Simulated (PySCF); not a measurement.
**C2H12SSi4: density, localisation and related maps**

Input

```
{"job": {"kind": "nmr", "xc": "PBE0", "basis": "pcSseg-1"}, "charge": 0, "multiplicity": 1}
C     -2.543035    -0.447590    -0.918083
C     -2.083598     0.129097     0.182101
Si    -0.440220    -0.286101     1.010283
Si    -0.657469    -1.776197     2.767861
S      0.866091    -1.213062    -0.453426
Si     1.274576     0.305816    -1.929660
Si     2.737133     1.914477    -1.149138
H     -3.504534    -0.208452    -1.346659
H     -1.963707    -1.189625    -1.445391
H     -2.703571     0.865299     0.680652
H      0.199035     1.004642     1.314485
H      0.608461    -2.027767     3.457266
H     -1.211706    -3.068971     2.364435
H     -1.575341    -1.198671     3.755703
H     -0.033814     0.818837    -2.342114
H      1.783538    -0.526800    -3.015531
H      2.371620     2.440895     0.170554
H      2.755383     3.051719    -2.072491
H      4.111355     1.421705    -1.038312
```

Run with:

```sh
OMP_NUM_THREADS=1 python probes_run.py task.json out
```

Geometry: GFN2-xTB.

The calculation used PBE0/pcSseg-1, SCF density, gas phase, non-relativistic in PySCF 2.14.0.

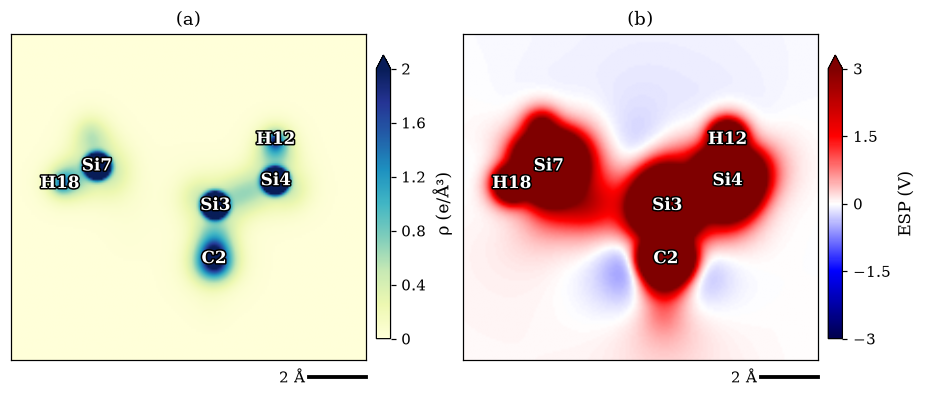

Figure 1. (a) total electron density; (b) electrostatic potential on the plane of atoms C2, Si3 and Si4.

**Read the bonding off the picture.**

The plane passes through C, Si and H nuclei. C–Si (1.89 Å): ρ is about 0.93 e/Å³ halfway. Si–Si (2.31 Å): ρ at the midpoint is about 0.67 e/Å³. Si–H (1.46 Å): the density is about 0.8 e/Å³ at the midpoint. In this plane, outside the dense part of the molecule, the potential is most negative (−0.5 V) near C2.

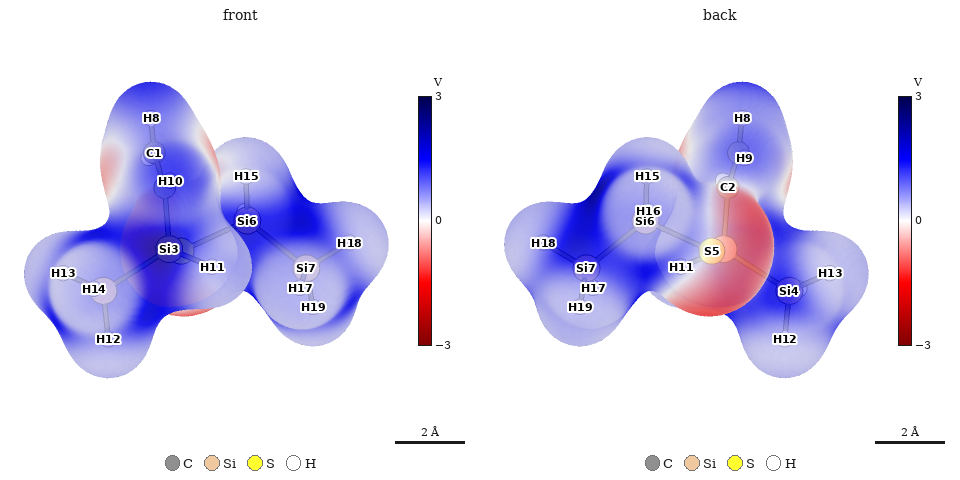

Figure 2. The electrostatic potential painted on the density surface at 0.004 e/bohr³, seen from the front and from behind; the colour scale runs from red (negative) to blue (positive).

**Where is the surface potential most negative and most positive?**

The most negative region (about −1.0 V) lies over S5, the most positive (about +2.1 V) over Si3 and Si6.

Run time: the PBE0/pcSseg-1 NMR shielding run behind this (19 atoms in its input) took 97 s (wall time) on one thread of Arm Neoverse N1, with a peak memory of 0.94 GiB. The host was shared, so the time is rough.
